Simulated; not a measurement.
# Ba on Mg(0001): the work function

The potential energy of an electron, averaged over planes parallel to the surface, for a clean slab of Mg(0001) and one with Ba on its upper face (PBE). Zero is each slab's Fermi level.

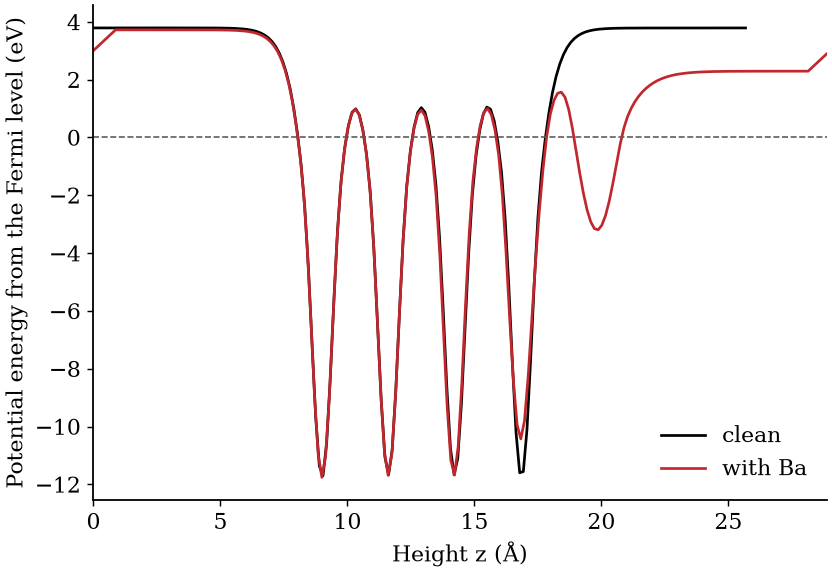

There is one Ba atom to 35.7 Å² of surface. Ba lowers the work function of the covered face from 3.79 to 2.29 eV; the bare lower face of the same slab stays at 3.72 eV. A drop means that the layer carries a dipole with its positive end outwards, of 0.29 e Å for each adsorbate. The slopes at the cell's edges are the counter-step of the dipole correction.

Values given without a source come from calculations.

Wall times of the underlying runs (PBE, cutoff 420 eV), all on 2 threads of Arm Neoverse V1, shared host:

| run | formula | atoms | k-mesh | wall time |
| --- | --- | --- | --- | --- |
| relaxation of atoms | Mg | 4 | 12×12×1 | 7.5 s |
| relaxation of atoms and DOS | BaMg16 | 17 | 6×6×1 | 2.8 min |
